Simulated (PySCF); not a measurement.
Excited-state calculation, with input and output: C3H8O2Si

- system: C3H8O2Si
- method: TDA PBE0/IGLO-II, vertical, gas phase, core orbitals frozen in the response (PySCF 2.14.0)

The run did not end well. The geometry comes from this level: GFN2-xTB.

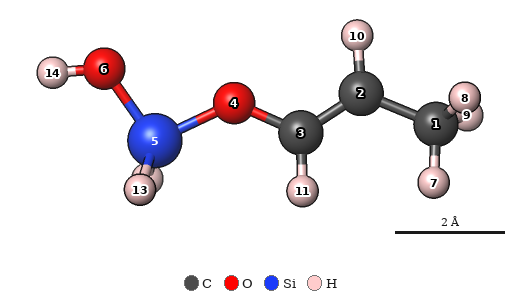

Figure 1. The structure as given in the input (ball-and-stick view, seen at a tilt; atoms are numbered from 1 in the order of the input). Bond lengths as drawn: C–C 1.32 to 1.49 Å, C–H 1.08 to 1.09 Å, C–O 1.35 Å, H–O 0.95 Å, H–Si 1.46 Å and O–Si 1.62 Å.

What the run reported

| quantity | value |
| --- | --- |
| outcome | not converged |
| total energy | −558.754863 hartree |
| HOMO | −6.22 eV |
| LUMO | 0.60 eV |
| dipole moment | 1.95 D |
| hardware | 1 CPU thread, shared host |
| wall time | 3.9 s |
| peak memory | 0.67 GiB |

Some settings of this run were drawn to be unusual or wrong. The run did not converge. At least one of its steps failed, so the values that rest on that step are not results.

The input
```
{"job": {"kind": "uv", "xc": "PBE0", "basis": "IGLO-II", "nstates": 6, "ntriplets": 0, "tda": true, "scf": {"max_cycle": 3}}, "charge": 0, "multiplicity": 1}
C     -2.774911     0.320529    -0.503902
C     -1.424055     0.870937    -0.192328
C     -0.324463     0.135964    -0.131149
O      0.884432     0.666347     0.141074
Si     2.304566    -0.040995     0.444875
O      3.249462     1.270300     0.506761
H     -2.720385    -0.747277    -0.699677
H     -3.193058     0.817783    -1.378593
H     -3.456080     0.491883     0.329553
H     -1.359752     1.933162    -0.006901
H     -0.345634    -0.934606    -0.304380
H      2.275106    -0.748694     1.724864
H      2.704992    -0.940892    -0.637312
H      4.179103     1.185111     0.684949
```

The first line tells a small driver script what to run in PySCF; the rest is the geometry in Å.

Launched with:
```bash
OMP_NUM_THREADS=1 python <driver script> task.json out
```

Output
```
final grid: 110944 points
cycle   1  E = -558.5933293574  dE =  8.205e-01  |g| = 9.683e-01  |ddm| = 2.852e+00
cycle   2  E = -558.3577760533  dE =  2.356e-01  |g| = 1.490e+00  |ddm| = 1.619e+00
cycle   3  E = -558.7548626049  dE = -3.971e-01  |g| = 1.090e-01  |ddm| = 1.128e+00
SCF not converged, last energy = -558.7548626049
```

Hardware used: one thread of Intel Xeon Platinum 8488C. The machine was shared with other jobs.
